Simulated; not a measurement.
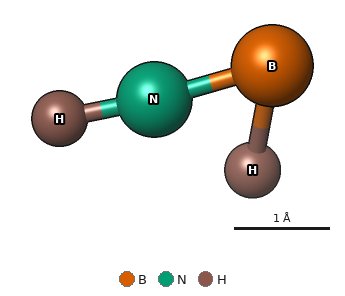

Figure 1. The structure as given in the input (ball-and-stick view, seen at a tilt). Bond lengths as drawn: B–H 1.34 Å, B–N 1.30 Å and H–N 1.02 Å.

Run report: BNH₂, molecular dynamics (part 1 of 4)

BNH₂, computed with RKS PBE-D4/def2-SVP.

It belongs to a series of runs on one base structure; here: dynamics from the highest image of the converged band.

## What the program printed
```
Engine: dft, x86_64-unknown-linux-gnu
Functional definition: PBE
  parameter kappa = 0.804
  parameter beta = 0.06672455060314922
  exchange = pbe_x(kappa = kappa, mu = beta*pi^2/3)
  correlation = pbe_c(beta = beta)
442 factors; their error is unknown
mean field evaluation 1: about -2185.2874 eV, gradient 5.2e1 eV
mean field evaluation 2: about -2157.5901 eV, gradient 1.1e2 eV
mean field evaluation 4: about -2190.9305 eV, gradient 7.3e0 eV
mean field evaluation 8: about -2191.1472 eV, gradient 1.3e-1 eV
mean field evaluation 16: about -2191.1316 eV, gradient 1.3e-5 eV
mean field -2191.13159109 eV, -80.5226007701 hartree, gradient 1.3e-5 eV, S^2 0.000000; 0 other end points of the search recorded, 0 dependent functions left out
the calculation of the forces begins
reference -2191.13161646 eV, -80.5226017025 hartree; 7, 7 occupied and 31, 31 virtual orbitals, 442 factors
md step     0: t =     0.00 fs  T =   100.0 K  F+E_penalty+E_count = -2191.16200389 eV  E_kin = 0.025852 eV  conserved = -2191.13615189 eV  (25 SCF iters)
these checks for a lower state are left out or cut short: starts, cluster_reference, orbital_swaps, neighbouring_geometries, increment
442 factors; their error is unknown
mean field -2191.13090323 eV, -80.5225754920 hartree, gradient 5.2e-6 eV, S^2 0.000000; 0 other end points of the search recorded, 0 dependent functions left out
the calculation of the forces begins
reference -2191.13092859 eV, -80.5225764238 hartree; 7, 7 occupied and 31, 31 virtual orbitals, 442 factors
md step     1: t =     0.50 fs  T =    97.6 K  F+E_penalty+E_count = -2191.16137788 eV  E_kin = 0.025230 eV  conserved = -2191.13614741 eV  (29 SCF iters)
[... from here on the SCF iterations and repeated set-up lines of each step are left out, up to the last step ...]
md step     2: t =     1.00 fs  T =    90.7 K  F+E_penalty+E_count = -2191.15956937 eV  E_kin = 0.023435 eV  conserved = -2191.13613418 eV  (29 SCF iters)
md step     3: t =     1.50 fs  T =    80.0 K  F+E_penalty+E_count = -2191.15678959 eV  E_kin = 0.020676 eV  conserved = -2191.13611395 eV  (28 SCF iters)
md step     4: t =     2.00 fs  T =    66.8 K  F+E_penalty+E_count = -2191.15336133 eV  E_kin = 0.017272 eV  conserved = -2191.13608915 eV  (27 SCF iters)
md step     5: t =     2.50 fs  T =    52.7 K  F+E_penalty+E_count = -2191.14968021 eV  E_kin = 0.013618 eV  conserved = -2191.13606255 eV  (27 SCF iters)
md step     6: t =     3.00 fs  T =    39.2 K  F+E_penalty+E_count = -2191.14617011 eV  E_kin = 0.010133 eV  conserved = -2191.13603707 eV  (27 SCF iters)
md step     7: t =     3.50 fs  T =    27.9 K  F+E_penalty+E_count = -2191.14323734 eV  E_kin = 0.007222 eV  conserved = -2191.13601530 eV  (22 SCF iters)
md step     8: t =     4.00 fs  T =    20.2 K  F+E_penalty+E_count = -2191.14122885 eV  E_kin = 0.005229 eV  conserved = -2191.13599940 eV  (21 SCF iters)
md step     9: t =     4.50 fs  T =    17.0 K  F+E_penalty+E_count = -2191.14039793 eV  E_kin = 0.004407 eV  conserved = -2191.13599084 eV  (21 SCF iters)
md step    10: t =     5.00 fs  T =    18.9 K  F+E_penalty+E_count = -2191.14088104 eV  E_kin = 0.004891 eV  conserved = -2191.13599024 eV  (21 SCF iters)
md step    11: t =     5.50 fs  T =    25.9 K  F+E_penalty+E_count = -2191.14268841 eV  E_kin = 0.006691 eV  conserved = -2191.13599739 eV  (22 SCF iters)
md step    12: t =     6.00 fs  T =    37.5 K  F+E_penalty+E_count = -2191.14570954 eV  E_kin = 0.009699 eV  conserved = -2191.13601062 eV  (21 SCF iters)
md step    13: t =     6.50 fs  T =    53.0 K  F+E_penalty+E_count = -2191.14973625 eV  E_kin = 0.013709 eV  conserved = -2191.13602773 eV  (29 SCF iters)
md step    14: t =     7.00 fs  T =    71.4 K  F+E_penalty+E_count = -2191.15449944 eV  E_kin = 0.018454 eV  conserved = -2191.13604560 eV  (29 SCF iters)
md step    15: t =     7.50 fs  T =    91.5 K  F+E_penalty+E_count = -2191.15971864 eV  E_kin = 0.023658 eV  conserved = -2191.13606067 eV  (28 SCF iters)
md step    16: t =     8.00 fs  T =   112.5 K  F+E_penalty+E_count = -2191.16515834 eV  E_kin = 0.029089 eV  conserved = -2191.13606936 eV  (29 SCF iters)
md step    17: t =     8.50 fs  T =   133.9 K  F+E_penalty+E_count = -2191.17068399 eV  E_kin = 0.034615 eV  conserved = -2191.13606864 eV  (28 SCF iters)
md step    18: t =     9.00 fs  T =   155.7 K  F+E_penalty+E_count = -2191.17630985 eV  E_kin = 0.040254 eV  conserved = -2191.13605633 eV  (28 SCF iters)
md step    19: t =     9.50 fs  T =   178.7 K  F+E_penalty+E_count = -2191.18223199 eV  E_kin = 0.046200 eV  conserved = -2191.13603171 eV  (26 SCF iters)
md step    20: t =    10.00 fs  T =   204.4 K  F+E_penalty+E_count = -2191.18884095 eV  E_kin = 0.052846 eV  conserved = -2191.13599533 eV  (27 SCF iters)
md step    21: t =    10.50 fs  T =   235.0 K  F+E_penalty+E_count = -2191.19671391 eV  E_kin = 0.060765 eV  conserved = -2191.13594893 eV  (27 SCF iters)
md step    22: t =    11.00 fs  T =   273.5 K  F+E_penalty+E_count = -2191.20658912 eV  E_kin = 0.070694 eV  conserved = -2191.13589504 eV  (27 SCF iters)
md step    23: t =    11.50 fs  T =   323.0 K  F+E_penalty+E_count = -2191.21932954 eV  E_kin = 0.083493 eV  conserved = -2191.13583645 eV  (28 SCF iters)
md step    24: t =    12.00 fs  T =   387.2 K  F+E_penalty+E_count = -2191.23588362 eV  E_kin = 0.100108 eV  conserved = -2191.13577578 eV  (28 SCF iters)
md step    25: t =    12.50 fs  T =   470.1 K  F+E_penalty+E_count = -2191.25725060 eV  E_kin = 0.121535 eV  conserved = -2191.13571526 eV  (28 SCF iters)
md step    26: t =    13.00 fs  T =   575.6 K  F+E_penalty+E_count = -2191.28445365 eV  E_kin = 0.148797 eV  conserved = -2191.13565690 eV  (27 SCF iters, 3 dispersion substeps)
md step    27: t =    13.50 fs  T =   707.6 K  F+E_penalty+E_count = -2191.31852003 eV  E_kin = 0.182918 eV  conserved = -2191.13560251 eV  (27 SCF iters, 3 dispersion substeps)
md step    28: t =    14.00 fs  T =   870.0 K  F+E_penalty+E_count = -2191.36046227 eV  E_kin = 0.224908 eV  conserved = -2191.13555453 eV  (27 SCF iters, 3 dispersion substeps)
md step    29: t =    14.50 fs  T =  1066.6 K  F+E_penalty+E_count = -2191.41125216 eV  E_kin = 0.275736 eV  conserved = -2191.13551637 eV  (27 SCF iters, 3 dispersion substeps)
md step    30: t =    15.00 fs  T =  1300.8 K  F+E_penalty+E_count = -2191.47177997 eV  E_kin = 0.336287 eV  conserved = -2191.13549271 eV  (27 SCF iters, 3 dispersion substeps)
md step    31: t =    15.50 fs  T =  1575.5 K  F+E_penalty+E_count = -2191.54279433 eV  E_kin = 0.407305 eV  conserved = -2191.13548894 eV  (28 SCF iters, 3 dispersion substeps)
md step    32: t =    16.00 fs  T =  1892.8 K  F+E_penalty+E_count = -2191.62482584 eV  E_kin = 0.489315 eV  conserved = -2191.13551125 eV  (27 SCF iters, 3 dispersion substeps)
md step    33: t =    16.50 fs  T =  2253.3 K  F+E_penalty+E_count = -2191.71809874 eV  E_kin = 0.582533 eV  conserved = -2191.13556573 eV  (27 SCF iters, 3 dispersion substeps)
md step    34: t =    17.00 fs  T =  2656.6 K  F+E_penalty+E_count = -2191.82244163 eV  E_kin = 0.686784 eV  conserved = -2191.13565766 eV  (27 SCF iters, 3 dispersion substeps)
md step    35: t =    17.50 fs  T =  3100.0 K  F+E_penalty+E_count = -2191.93720886 eV  E_kin = 0.801418 eV  conserved = -2191.13579067 eV  (26 SCF iters, 3 dispersion substeps)
md step    36: t =    18.00 fs  T =  3579.1 K  F+E_penalty+E_count = -2192.06122678 eV  E_kin = 0.925261 eV  conserved = -2191.13596538 eV  (26 SCF iters, 3 dispersion substeps)
md step    37: t =    18.50 fs  T =  4087.1 K  F+E_penalty+E_count = -2192.19278236 eV  E_kin = 1.056604 eV  conserved = -2191.13617872 eV  (25 SCF iters, 3 dispersion substeps)
md step    38: t =    19.00 fs  T =  4615.7 K  F+E_penalty+E_count = -2192.32966892 eV  E_kin = 1.193247 eV  conserved = -2191.13642238 eV  (24 SCF iters, 3 dispersion substeps)
md step    39: t =    19.50 fs  T =  5154.8 K  F+E_penalty+E_count = -2192.46930351 eV  E_kin = 1.332620 eV  conserved = -2191.13668351 eV  (26 SCF iters, 3 dispersion substeps)
md step    40: t =    20.00 fs  T =  5693.8 K  F+E_penalty+E_count = -2192.60890986 eV  E_kin = 1.471964 eV  conserved = -2191.13694567 eV  (25 SCF iters, 3 dispersion substeps)
md step    41: t =    20.50 fs  T =  6222.2 K  F+E_penalty+E_count = -2192.74574834 eV  E_kin = 1.608557 eV  conserved = -2191.13719167 eV  (25 SCF iters, 3 dispersion substeps)
md step    42: t =    21.00 fs  T =  6730.4 K  F+E_penalty+E_count = -2192.87735250 eV  E_kin = 1.739945 eV  conserved = -2191.13740751 eV  (25 SCF iters, 3 dispersion substeps)
md step    43: t =    21.50 fs  T =  7210.8 K  F+E_penalty+E_count = -2193.00171942 eV  E_kin = 1.864134 eV  conserved = -2191.13758546 eV  (25 SCF iters, 3 dispersion substeps)
md step    44: t =    22.00 fs  T =  7657.8 K  F+E_penalty+E_count = -2193.11740855 eV  E_kin = 1.979683 eV  conserved = -2191.13772510 eV  (25 SCF iters, 3 dispersion substeps)
md step    45: t =    22.50 fs  T =  8067.8 K  F+E_penalty+E_count = -2193.22352646 eV  E_kin = 2.085692 eV  conserved = -2191.13783404 eV  (25 SCF iters, 3 dispersion substeps)
md step    46: t =    23.00 fs  T =  8439.1 K  F+E_penalty+E_count = -2193.31959550 eV  E_kin = 2.181671 eV  conserved = -2191.13792478 eV  (24 SCF iters, 3 dispersion substeps)
md step    47: t =    23.50 fs  T =  8770.4 K  F+E_penalty+E_count = -2193.40534061 eV  E_kin = 2.267328 eV  conserved = -2191.13801276 eV  (24 SCF iters, 3 dispersion substeps)
md step    48: t =    24.00 fs  T =  9060.5 K  F+E_penalty+E_count = -2193.48043661 eV  E_kin = 2.342325 eV  conserved = -2191.13811205 eV  (24 SCF iters, 3 dispersion substeps)
md step    49: t =    24.50 fs  T =  9307.0 K  F+E_penalty+E_count = -2193.54428149 eV  E_kin = 2.406050 eV  conserved = -2191.13823118 eV  (24 SCF iters, 3 dispersion substeps)
md step    50: t =    25.00 fs  T =  9506.0 K  F+E_penalty+E_count = -2193.59586043 eV  E_kin = 2.457492 eV  conserved = -2191.13836892 eV  (24 SCF iters, 3 dispersion substeps)
md step    51: t =    25.50 fs  T =  9652.0 K  F+E_penalty+E_count = -2193.63375385 eV  E_kin = 2.495238 eV  conserved = -2191.13851577 eV  (24 SCF iters, 3 dispersion substeps)
md step    52: t =    26.00 fs  T =  9738.7 K  F+E_penalty+E_count = -2193.65629111 eV  E_kin = 2.517639 eV  conserved = -2191.13865226 eV  (24 SCF iters, 3 dispersion substeps)
md step    53: t =    26.50 fs  T =  9759.7 K  F+E_penalty+E_count = -2193.66184007 eV  E_kin = 2.523087 eV  conserved = -2191.13875322 eV  (24 SCF iters, 3 dispersion substeps)
md step    54: t =    27.00 fs  T =  9710.6 K  F+E_penalty+E_count = -2193.64917355 eV  E_kin = 2.510376 eV  conserved = -2191.13879705 eV  (23 SCF iters, 3 dispersion substeps)
md step    55: t =    27.50 fs  T =  9589.3 K  F+E_penalty+E_count = -2193.61780025 eV  E_kin = 2.479032 eV  conserved = -2191.13876806 eV  (24 SCF iters, 3 dispersion substeps)
md step    56: t =    28.00 fs  T =  9397.8 K  F+E_penalty+E_count = -2193.56818977 eV  E_kin = 2.429523 eV  conserved = -2191.13866644 eV  (23 SCF iters, 3 dispersion substeps)
md step    57: t =    28.50 fs  T =  9141.7 K  F+E_penalty+E_count = -2193.50181849 eV  E_kin = 2.363319 eV  conserved = -2191.13849900 eV  (23 SCF iters, 3 dispersion substeps)
md step    58: t =    29.00 fs  T =  8830.3 K  F+E_penalty+E_count = -2193.42107861 eV  E_kin = 2.282798 eV  conserved = -2191.13828037 eV  (23 SCF iters, 3 dispersion substeps)
md step    59: t =    29.50 fs  T =  8475.4 K  F+E_penalty+E_count = -2193.32908075 eV  E_kin = 2.191053 eV  conserved = -2191.13802764 eV  (24 SCF iters, 3 dispersion substeps)
md step    60: t =    30.00 fs  T =  8090.8 K  F+E_penalty+E_count = -2193.22940113 eV  E_kin = 2.091642 eV  conserved = -2191.13775890 eV  (25 SCF iters, 3 dispersion substeps)
md step    61: t =    30.50 fs  T =  7691.2 K  F+E_penalty+E_count = -2193.12580931 eV  E_kin = 1.988317 eV  conserved = -2191.13749203 eV  (25 SCF iters, 3 dispersion substeps)
md step    62: t =    31.00 fs  T =  7290.5 K  F+E_penalty+E_count = -2193.02199645 eV  E_kin = 1.884753 eV  conserved = -2191.13724357 eV  (25 SCF iters, 3 dispersion substeps)
md step    63: t =    31.50 fs  T =  6902.0 K  F+E_penalty+E_count = -2192.92132128 eV  E_kin = 1.784293 eV  conserved = -2191.13702779 eV  (25 SCF iters, 3 dispersion substeps)
md step    64: t =    32.00 fs  T =  6536.2 K  F+E_penalty+E_count = -2192.82659158 eV  E_kin = 1.689735 eV  conserved = -2191.13685639 eV  (25 SCF iters, 3 dispersion substeps)
md step    65: t =    32.50 fs  T =  6201.2 K  F+E_penalty+E_count = -2192.73988418 eV  E_kin = 1.603146 eV  conserved = -2191.13673815 eV  (25 SCF iters, 3 dispersion substeps)
md step    66: t =    33.00 fs  T =  5901.8 K  F+E_penalty+E_count = -2192.66240286 eV  E_kin = 1.525723 eV  conserved = -2191.13667957 eV  (25 SCF iters, 3 dispersion substeps)
md step    67: t =    33.50 fs  T =  5638.6 K  F+E_penalty+E_count = -2192.59437114 eV  E_kin = 1.457685 eV  conserved = -2191.13668583 eV  (25 SCF iters, 3 dispersion substeps)
md step    68: t =    34.00 fs  T =  5408.4 K  F+E_penalty+E_count = -2192.53494868 eV  E_kin = 1.398190 eV  conserved = -2191.13675892 eV  (26 SCF iters, 3 dispersion substeps)
md step    69: t =    34.50 fs  T =  5203.8 K  F+E_penalty+E_count = -2192.48219133 eV  E_kin = 1.345294 eV  conserved = -2191.13689757 eV  (25 SCF iters, 3 dispersion substeps)
md step    70: t =    35.00 fs  T =  5013.1 K  F+E_penalty+E_count = -2192.43308020 eV  E_kin = 1.295987 eV  conserved = -2191.13709310 eV  (25 SCF iters, 3 dispersion substeps)
md step    71: t =    35.50 fs  T =  4821.1 K  F+E_penalty+E_count = -2192.38367334 eV  E_kin = 1.246346 eV  conserved = -2191.13732780 eV  (26 SCF iters, 3 dispersion substeps)
md step    72: t =    36.00 fs  T =  4610.3 K  F+E_penalty+E_count = -2192.32941510 eV  E_kin = 1.191843 eV  conserved = -2191.13757237 eV  (26 SCF iters, 3 dispersion substeps)
md step    73: t =    36.50 fs  T =  4362.7 K  F+E_penalty+E_count = -2192.26563604 eV  E_kin = 1.127852 eV  conserved = -2191.13778406 eV  (26 SCF iters, 3 dispersion substeps)
md step    74: t =    37.00 fs  T =  4062.9 K  F+E_penalty+E_count = -2192.18826184 eV  E_kin = 1.050352 eV  conserved = -2191.13790979 eV  (26 SCF iters, 3 dispersion substeps)
md step    75: t =    37.50 fs  T =  3701.0 K  F+E_penalty+E_count = -2192.09468452 eV  E_kin = 0.956792 eV  conserved = -2191.13789250 eV  (26 SCF iters, 3 dispersion substeps)
md step    76: t =    38.00 fs  T =  3276.3 K  F+E_penalty+E_count = -2191.98466934 eV  E_kin = 0.846980 eV  conserved = -2191.13768890 eV  (26 SCF iters, 3 dispersion substeps)
md step    77: t =    38.50 fs  T =  2799.5 K  F+E_penalty+E_count = -2191.86102655 eV  E_kin = 0.723734 eV  conserved = -2191.13729206 eV  (27 SCF iters, 3 dispersion substeps)
md step    78: t =    39.00 fs  T =  2293.7 K  F+E_penalty+E_count = -2191.72970442 eV  E_kin = 0.592957 eV  conserved = -2191.13674787 eV  (26 SCF iters, 3 dispersion substeps)
md step    79: t =    39.50 fs  T =  1790.6 K  F+E_penalty+E_count = -2191.59905175 eV  E_kin = 0.462897 eV  conserved = -2191.13615427 eV  (26 SCF iters, 3 dispersion substeps)
md step    80: t =    40.00 fs  T =  1325.5 K  F+E_penalty+E_count = -2191.47828999 eV  E_kin = 0.342660 eV  conserved = -2191.13562988 eV  (26 SCF iters, 3 dispersion substeps)
md step    81: t =    40.50 fs  T =   929.9 K  F+E_penalty+E_count = -2191.37565915 eV  E_kin = 0.240389 eV  conserved = -2191.13526971 eV  (25 SCF iters, 3 dispersion substeps)
md step    82: t =    41.00 fs  T =   625.8 K  F+E_penalty+E_count = -2191.29690631 eV  E_kin = 0.161794 eV  conserved = -2191.13511217 eV  (27 SCF iters, 3 dispersion substeps)
md step    83: t =    41.50 fs  T =   423.5 K  F+E_penalty+E_count = -2191.24461322 eV  E_kin = 0.109474 eV  conserved = -2191.13513873 eV  (27 SCF iters, 3 dispersion substeps)
md step    84: t =    42.00 fs  T =   321.5 K  F+E_penalty+E_count = -2191.21840111 eV  E_kin = 0.083102 eV  conserved = -2191.13529911 eV  (26 SCF iters, 3 dispersion substeps)
md step    85: t =    42.50 fs  T =   309.9 K  F+E_penalty+E_count = -2191.21566305 eV  E_kin = 0.080123 eV  conserved = -2191.13554013 eV  (27 SCF iters, 3 dispersion substeps)
md step    86: t =    43.00 fs  T =   373.6 K  F+E_penalty+E_count = -2191.23239623 eV  E_kin = 0.096576 eV  conserved = -2191.13582014 eV  (28 SCF iters, 3 dispersion substeps)
md step    87: t =    43.50 fs  T =   494.3 K  F+E_penalty+E_count = -2191.26389423 eV  E_kin = 0.127786 eV  conserved = -2191.13610849 eV  (28 SCF iters, 3 dispersion substeps)
md step    88: t =    44.00 fs  T =   653.3 K  F+E_penalty+E_count = -2191.30528055 eV  E_kin = 0.168902 eV  conserved = -2191.13637843 eV  (27 SCF iters, 3 dispersion substeps)
md step    89: t =    44.50 fs  T =   833.1 K  F+E_penalty+E_count = -2191.35196495 eV  E_kin = 0.215361 eV  conserved = -2191.13660374 eV  (28 SCF iters, 3 dispersion substeps)
md step    90: t =    45.00 fs  T =  1018.5 K  F+E_penalty+E_count = -2191.40007151 eV  E_kin = 0.263311 eV  conserved = -2191.13676003 eV  (28 SCF iters, 3 dispersion substeps)
md step    91: t =    45.50 fs  T =  1199.1 K  F+E_penalty+E_count = -2191.44682033 eV  E_kin = 0.309990 eV  conserved = -2191.13682994 eV  (27 SCF iters, 3 dispersion substeps)
md step    92: t =    46.00 fs  T =  1369.3 K  F+E_penalty+E_count = -2191.49079816 eV  E_kin = 0.353991 eV  conserved = -2191.13680750 eV  (27 SCF iters, 3 dispersion substeps)
md step    93: t =    46.50 fs  T =  1529.3 K  F+E_penalty+E_count = -2191.53205931 eV  E_kin = 0.395359 eV  conserved = -2191.13670007 eV  (27 SCF iters, 3 dispersion substeps)
md step    94: t =    47.00 fs  T =  1684.6 K  F+E_penalty+E_count = -2191.57202966 eV  E_kin = 0.435502 eV  conserved = -2191.13652764 eV  (27 SCF iters, 3 dispersion substeps)
md step    95: t =    47.50 fs  T =  1844.7 K  F+E_penalty+E_count = -2191.61322274 eV  E_kin = 0.476904 eV  conserved = -2191.13631849 eV  (27 SCF iters, 3 dispersion substeps)
md step    96: t =    48.00 fs  T =  2021.9 K  F+E_penalty+E_count = -2191.65881509 eV  E_kin = 0.522710 eV  conserved = -2191.13610464 eV  (27 SCF iters, 3 dispersion substeps)
md step    97: t =    48.50 fs  T =  2229.0 K  F+E_penalty+E_count = -2191.71214720 eV  E_kin = 0.576230 eV  conserved = -2191.13591716 eV  (26 SCF iters, 3 dispersion substeps)
md step    98: t =    49.00 fs  T =  2477.4 K  F+E_penalty+E_count = -2191.77622651 eV  E_kin = 0.640445 eV  conserved = -2191.13578147 eV  (27 SCF iters, 3 dispersion substeps)
md step    99: t =    49.50 fs  T =  2775.8 K  F+E_penalty+E_count = -2191.85331150 eV  E_kin = 0.717599 eV  conserved = -2191.13571283 eV  (27 SCF iters, 3 dispersion substeps)
md step   100: t =    50.00 fs  T =  3129.1 K  F+E_penalty+E_count = -2191.94465654 eV  E_kin = 0.808945 eV  conserved = -2191.13571174 eV  (26 SCF iters, 3 dispersion substeps)
md step   101: t =    50.50 fs  T =  3538.3 K  F+E_penalty+E_count = -2192.05048583 eV  E_kin = 0.914724 eV  conserved = -2191.13576143 eV  (25 SCF iters, 3 dispersion substeps)
md step   102: t =    51.00 fs  T =  4001.2 K  F+E_penalty+E_count = -2192.17022514 eV  E_kin = 1.034395 eV  conserved = -2191.13582974 eV  (26 SCF iters, 3 dispersion substeps)
md step   103: t =    51.50 fs  T =  4514.4 K  F+E_penalty+E_count = -2192.30294427 eV  E_kin = 1.167062 eV  conserved = -2191.13588239 eV  (26 SCF iters, 3 dispersion substeps)
md step   104: t =    52.00 fs  T =  5074.7 K  F+E_penalty+E_count = -2192.44782193 eV  E_kin = 1.311914 eV  conserved = -2191.13590781 eV  (26 SCF iters, 3 dispersion substeps)
md step   105: t =    52.50 fs  T =  5679.8 K  F+E_penalty+E_count = -2192.60429419 eV  E_kin = 1.468346 eV  conserved = -2191.13594818 eV  (25 SCF iters, 3 dispersion substeps)
md step   106: t =    53.00 fs  T =  6325.9 K  F+E_penalty+E_count = -2192.77149162 eV  E_kin = 1.635381 eV  conserved = -2191.13611076 eV  (25 SCF iters, 3 dispersion substeps)
md step   107: t =    53.50 fs  T =  7002.7 K  F+E_penalty+E_count = -2192.94687044 eV  E_kin = 1.810343 eV  conserved = -2191.13652722 eV  (24 SCF iters, 3 dispersion substeps)
md step   108: t =    54.00 fs  T =  7687.4 K  F+E_penalty+E_count = -2193.12461169 eV  E_kin = 1.987346 eV  conserved = -2191.13726542 eV  (25 SCF iters, 3 dispersion substeps)
```

Run time: the PBE-D4/def2-SVP dynamics run behind this (4 atoms in its input) took 6.5 min of wall time on one thread of Intel Xeon at 2.5 GHz (Skylake/Cascade Lake), with a peak memory of 0.091 GiB. Launch command: `dft run input.yaml --threads 1 --pin off --max-ram 2048MiB --backend cpu --events-out ev --progress --plain --runs-dir out`. The host was shared, so the time is rough. The program was a development build.
